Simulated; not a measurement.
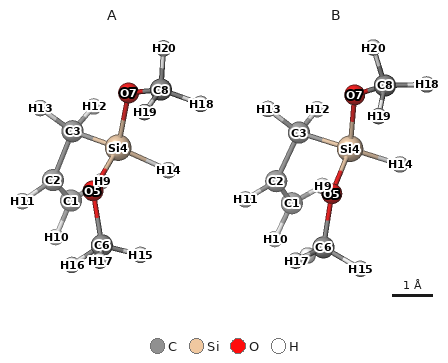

Two geometries of C5H12O2Si, drawn at one scale. One is the start of a relaxation, the other its converged end. Style: ball-and-stick. Shown from a free direction.

These are results of an electronic-structure code, RKS PBE0-D4/def2-TZVP, not measurements. Settings: force threshold 0.005 eV/Å; at most 150 steps.

> Which of the two is the end point?

Structure A is the relaxed one. The start comes from GFN2-xTB. The largest move after the best rigid fit is that of H17, 0.82 Å. By element the largest moves are H 0.82 Å, O 0.38 Å, Si 0.20 Å, C 0.16 Å. Near-neighbour distances that change, for instance: C3–Si4 1.905 → 1.867 Å, Si4–H14 1.469 → 1.493 Å, Si4–O7 1.615 → 1.633 Å, Si4–O5 1.627 → 1.639 Å. Among the angles between lasting bonds that change: Si4–O7–C8 127.8° → 123.4°, Si4–O5–C6 130.1° → 125.7°, C3–Si4–O7 103.4° → 106.5°. Among other motions, groups turn about O5–C6 by about 55°, Si4–O5 by about 30°. The energy falls by 10.8 kJ/mol in 25 accepted moves (28 points after the start). Largest force component: 0.65 eV/Å at the start, 0.0046 eV/Å at the end. The line search rejected the trial steps at points 6, 13, 15 of the run, counted from 0. The run took about 70 s of wall time on a shared GPU.

Hardware used: one NVIDIA H100 GPU, with 3 threads (processor not recorded). The GPU was shared, and the program was a development build.
